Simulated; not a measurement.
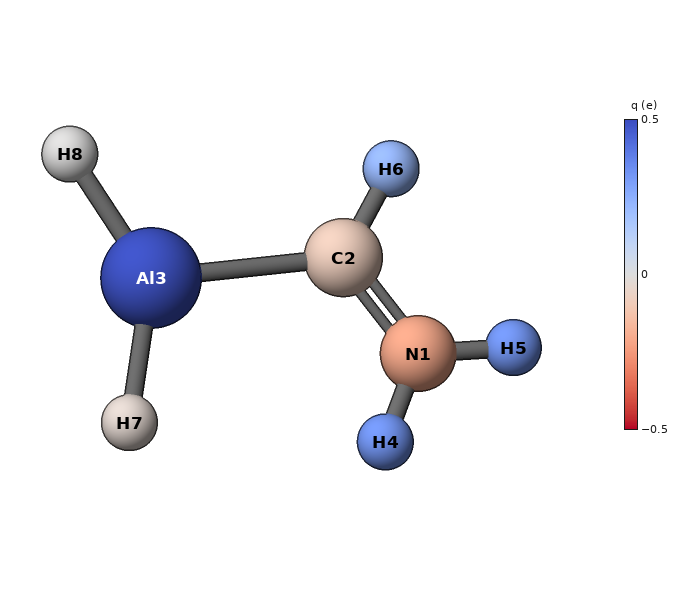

Atoms are coloured by their Mulliken charges. The species has charge +1 and is a spin singlet. Computed geometry: PBE0-D4/def2-TZVP optimisation. No frequency run is at hand to confirm it as a minimum. Method: RKS PBE0-D4/def2-TZVP.

Give the Mulliken charges atom by atom.

| atom | value (e) |
| --- | --- |
| N1 | −0.21 |
| C2 | −0.08 |
| Al3 | 0.48 |
| H4 | 0.32 |
| H5 | 0.31 |
| H6 | 0.21 |
| H7 | −0.03 |
| H8 | 0.00 |

Mulliken values depend strongly on the basis set and can even reverse the polarity of a bond.

Cost: the PBE0-D4/def2-TZVP relaxation behind this (8 atoms in its input) needed 22 s on 2 threads of Arm Neoverse V1. The host was shared, and the program was a development build.
